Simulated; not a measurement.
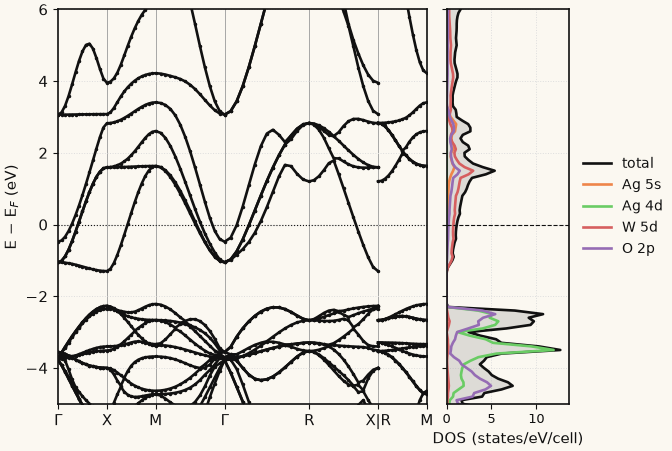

Band structure and density of states. Energies are counted from the Fermi level. The partial curves are projected on Löwdin-orthogonalised atomic shells.

Question: Which Bravais lattice do the labels of the path belong to?

Answer: A simple cubic lattice: the path Γ–X–M–Γ–R–X|R–M runs through the special points of its Brillouin zone.

System: AgWO₃, space group Pm-3m (No. 221), 5 atoms in the cell.

```cif
data_structure
_symmetry_space_group_name_H-M 'Pm-3m'
_symmetry_Int_Tables_number 221
_cell_length_a 3.9307
_cell_length_b 3.9307
_cell_length_c 3.9307
_cell_angle_alpha 90.000
_cell_angle_beta 90.000
_cell_angle_gamma 90.000
_cell_volume 60.73
loop_
_atom_site_label
_atom_site_type_symbol
_atom_site_symmetry_multiplicity
_atom_site_Wyckoff_symbol
_atom_site_fract_x
_atom_site_fract_y
_atom_site_fract_z
_atom_site_occupancy
Ag1 Ag 1 b 0.50000 0.50000 0.50000 1
W1 W 1 a 0.00000 0.00000 0.00000 1
O1 O 3 d 0.50000 0.00000 0.00000 1
```

Computed with an electronic-structure code: DFT LDA, scalar-relativistic, plane waves, PAW, no spin polarisation, 10×10×10 k mesh, 420 eV cutoff.

Question: Is there a gap at the Fermi level?

Answer: A metal: 4 bands cross the Fermi level along this path.

Question: Which levels at M lie nearest to the Fermi level?

Answer: At M the nearest levels lie 2.22 eV below and 1.63 eV above the Fermi level.

Question: Which states dominate at the Fermi level?

Answer: By projected weight, the states within 0.3 eV of the Fermi level are W 5d (70 %) and O 2p (20 %).

The structure is an invented one, so it need not be a known or stable phase. The electron count is odd and the run has no spin polarisation, so a magnetic state may lie lower. The cell is at −13 GPa in this functional. Spin-orbit coupling is left out, which matters for W.

The LDA single point behind this (5 atoms in its input) took 64 s on one thread of Intel Xeon Platinum 8375C (Ice Lake), with a peak memory of 0.46 GiB. Command: `dft run input.yaml --threads 1 --pin off --max-ram 2048MiB --backend cpu --events-out ev --progress --plain --runs-dir out`. The host was shared, and the program was a development build.
